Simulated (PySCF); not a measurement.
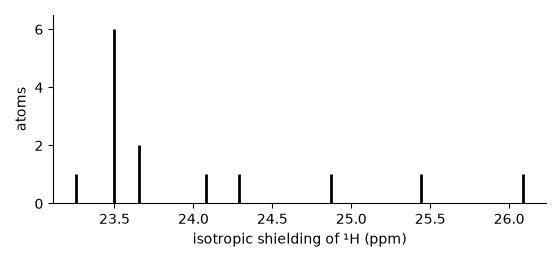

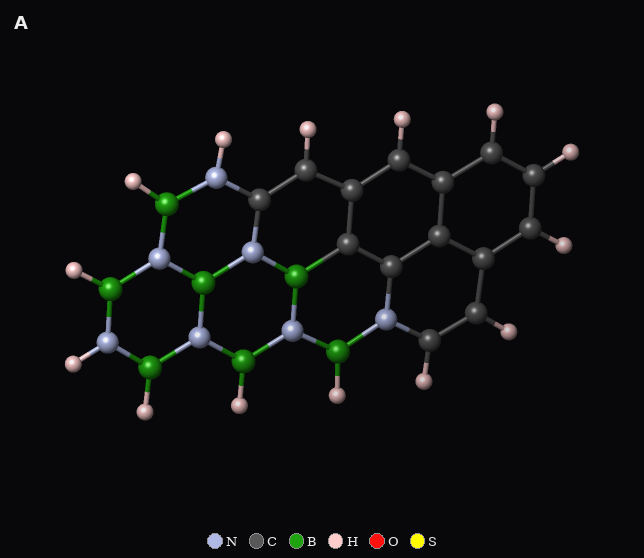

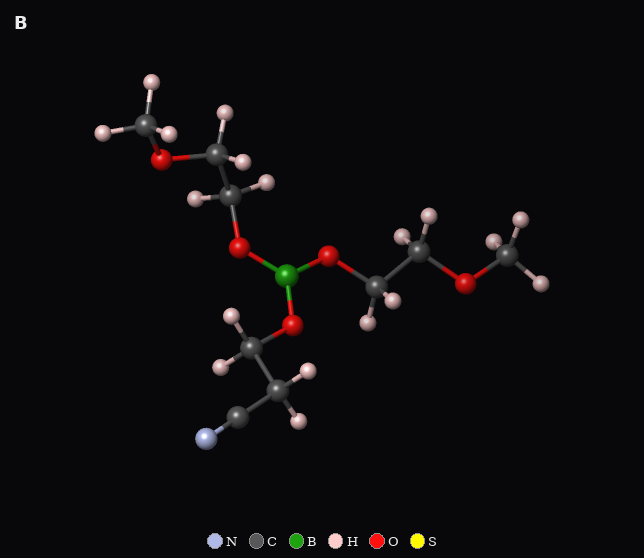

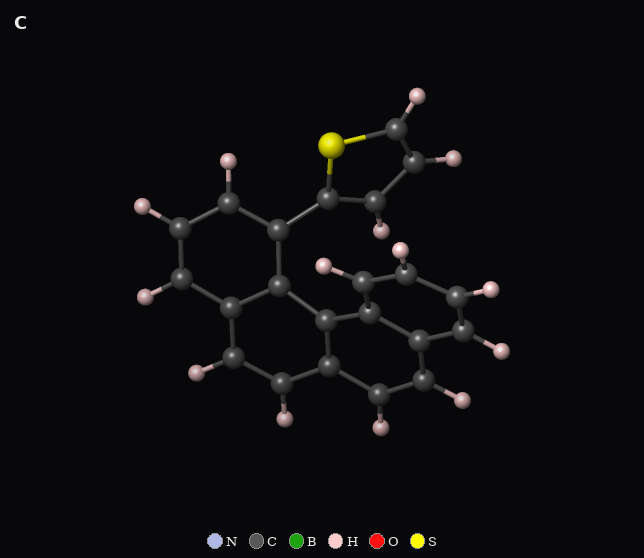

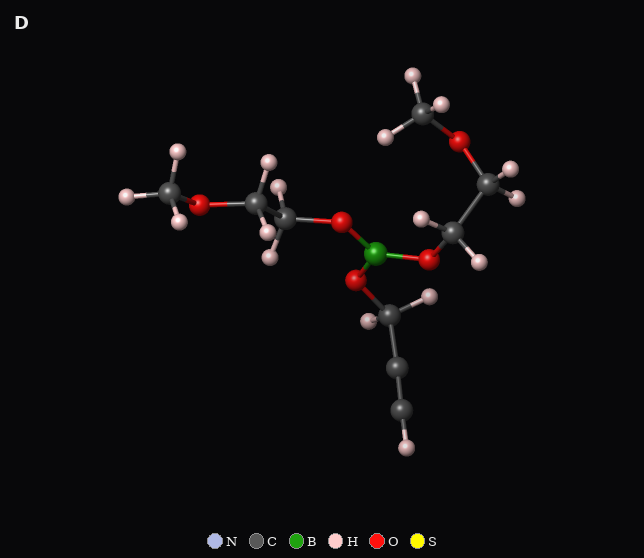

The sticks are computed shieldings of one of the molecules, for one fixed geometry (GFN2-xTB) with near-equal lines merged to their mean. Low shielding means a high chemical shift. Method: GIAO PBE0/pcSseg-1 NMR shielding, non-relativistic, gas phase (PySCF 2.14.0).

### Which molecule gives this pattern?

C, `c1csc(-c2cccc3ccc4ccc5ccccc5c4c23)c1`. Its 14 H atoms give lines at 23.25, 23.49 (6 atoms), 23.66 (2 atoms), 24.08, 24.29, 24.87, 25.44, 26.09 ppm.

The geometry is semi-empirical. Around B such bond lengths and angles can be off by a tenth of an ångström or more and by several degrees, and values that hang on the shape move with them.

Time and hardware: 4 timed runs behind this (PBE0/pcSseg-1 NMR shielding; inputs of 32 to 42 atoms) took 43 s to 2.6 min of wall time each, on 1 to 2 threads of various Arm Neoverse and Intel Xeon processors. The hosts were shared, so the times are rough.
